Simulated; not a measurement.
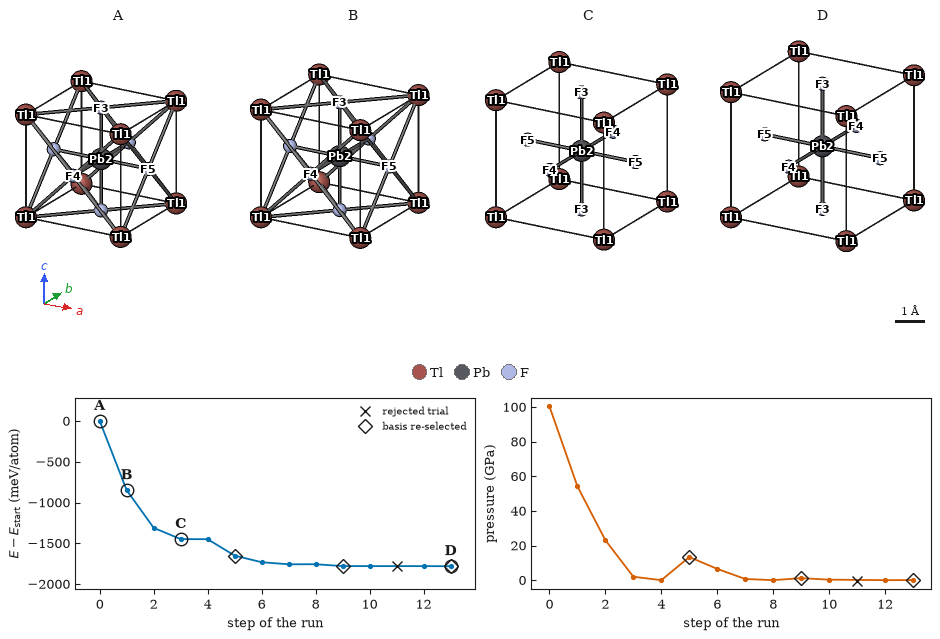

Frames of a relaxation of crystalline TlPbF3 (built on the cubic perovskite type), marked on the history of the run. The picture is a ball-and-stick view of the cell of the calculation, seen from a free direction.

Method: DFT, PBEsol, plane waves, PAW.

The input:
```yaml
crystal:
  lattice:
    - [3.9056177, 0.0, 0.0]
    - [0.0, 3.9056177, 0.0]
    - [0.0, 0.0, 3.9056177]
  atoms:
    - { symbol: Tl, position: [0.0, 0.0, 0.0] }
    - { symbol: Pb, position: [0.5, 0.5, 0.5] }
    - { symbol: F, position: [0.5, 0.5, 0.0] }
    - { symbol: F, position: [0.5, 0.0, 0.5] }
    - { symbol: F, position: [0.0, 0.5, 0.5] }
kpoints:
  mp_grid: { grid: [6, 6, 6] }
hamiltonian:
  xc: pbesol
scf:
  occupations: { method: fermi_dirac, width: 0.03 }
relax:
  f_tol: 0.01
  cell: {}
  max_steps: 120
output:
  write_density: true
  write_potential: true
  elf: true
  volumetric_format: npy
```

Launched with:
```bash
dft run input.yaml --threads 2 --pin off --max-ram 2211MiB --backend cpu --events-out ev --progress --plain --runs-dir out
```

### What happens along the run?

Over 9 accepted moves (13 points after the start) the energy falls by 1782 meV per atom. All forces vanish by symmetry, so only the cell relaxes. Pressure: 100.31 GPa at the start and 0.05 GPa at the end. The line search rejected the trial step at point 11 of the run, counted from 0. The SCF was repeated 3 times at an unchanged geometry on a basis and grid sized afresh for the cell, which shifted the energy by 202 meV per atom at most. No atom moves by more than 0.005 Å relative to the cell. The volume changes by +80.9 %, with a = b = c 3.906 → 4.759 Å (+21.9 %). Among the contacts that change: Tl1–F3 2.762 → 3.365 Å, Pb2–F3 1.953 → 2.380 Å. The space group stays Pm-3m (No. 221). Energy changes below include the shifts from bases selected anew. From step 0 to 1: volume +15.3 %, energy −850 meV per atom. From step 1 to 3: volume +28.5 %, energy −599 meV per atom. From step 3 to 13: volume +22.1 %, energy −333 meV per atom.

Cost: the PBEsol relaxation behind this (5 atoms in its input) needed 19 s on 2 threads of Arm Neoverse V2, with a peak memory of 0.41 GiB. The host was shared, and the program was a development build.
